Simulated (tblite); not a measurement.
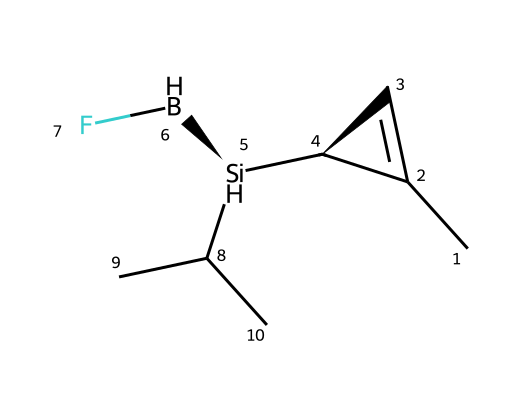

A structural formula, with wedges where it has stereocentres; small numbers name the atoms. The configuration is that of a computed structure (GFN2-xTB).

### Assign CIP descriptors.

C4: S; Si5: R.

### Give a SMILES with the stereochemistry.

CC1=C[C@@H]1[Si@H](BF)C(C)C

The GFN2-xTB harmonic vibrations run behind this (24 atoms in its input) took 1.4 s on one thread of Arm Neoverse V1, with a peak memory of 0.17 GiB. The host was shared with other jobs.
